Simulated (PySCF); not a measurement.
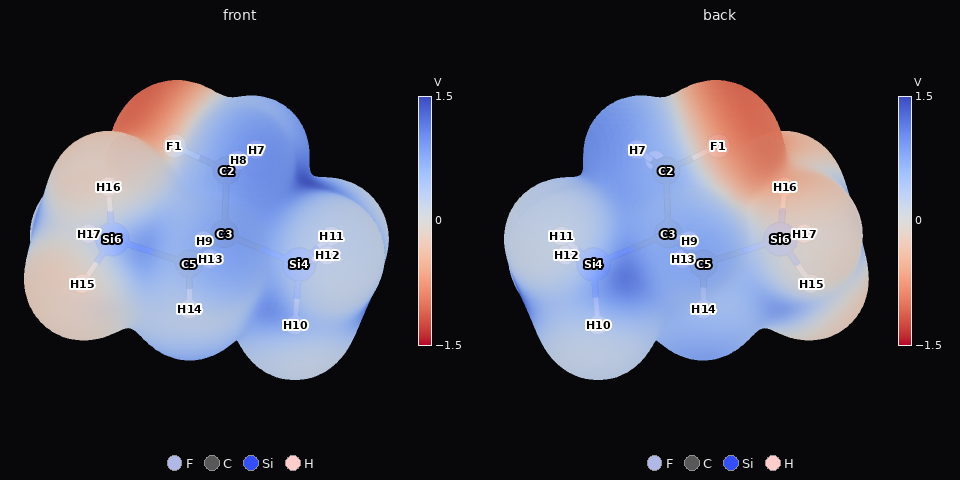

Figure 1: C$_{3}$H$_{11}$FSi$_{2}$. The molecular electrostatic potential painted on the density surface at 0.002 e/bohr³, seen from the front and from behind; the colour scale runs from red (negative) to blue (positive).

Geometry: GFN2-xTB.

Computed with PBE0/pcSseg-1, SCF density, gas phase, non-relativistic in PySCF 2.14.0.

```yaml
atoms:
  - { symbol: F, position_ang: [0.5896, -2.0739, -0.4184] }
  - { symbol: C, position_ang: [-0.4662, -1.4794, 0.2435] }
  - { symbol: C, position_ang: [-0.5324, 0.0037, -0.0583] }
  - { symbol: Si, position_ang: [-2.2018, 0.7261, 0.5234] }
  - { symbol: C, position_ang: [0.6399, 0.7591, 0.5732] }
  - { symbol: Si, position_ang: [2.3758, 0.1827, 0.0207] }
  - { symbol: H, position_ang: [-1.3649, -2.0072, -0.0924] }
  - { symbol: H, position_ang: [-0.3054, -1.6672, 1.3098] }
  - { symbol: H, position_ang: [-0.4582, 0.1086, -1.1465] }
  - { symbol: H, position_ang: [-2.2403, 2.1418, 0.1610] }
  - { symbol: H, position_ang: [-3.3012, 0.0051, -0.1202] }
  - { symbol: H, position_ang: [-2.3027, 0.5774, 1.9764] }
  - { symbol: H, position_ang: [0.5641, 0.6913, 1.6614] }
  - { symbol: H, position_ang: [0.5345, 1.8182, 0.3277] }
  - { symbol: H, position_ang: [3.3043, 1.2674, 0.3640] }
  - { symbol: H, position_ang: [2.7825, -1.0212, 0.7402] }
  - { symbol: H, position_ang: [2.3755, -0.0205, -1.4261] }
```

Q: Which sites attract a positive test charge, and which a negative one?

A: A positive charge is drawn to the negative regions and a negative charge to the positive ones. The most negative region (about −1.0 V, or −23 kcal/mol for a unit charge) lies over F1, the most positive (about +1.3 V, or +30 kcal/mol for a unit charge) over C2 and Si4.

Q: What dipole moment does the calculation give?

A: Its dipole moment is 1.83 D.

The PBE0/pcSseg-1 NMR shielding run behind this (17 atoms in its input) took 22 s of wall time on one thread of Intel Xeon 6975P-C, with a peak memory of 0.79 GiB. The host was shared with other jobs.
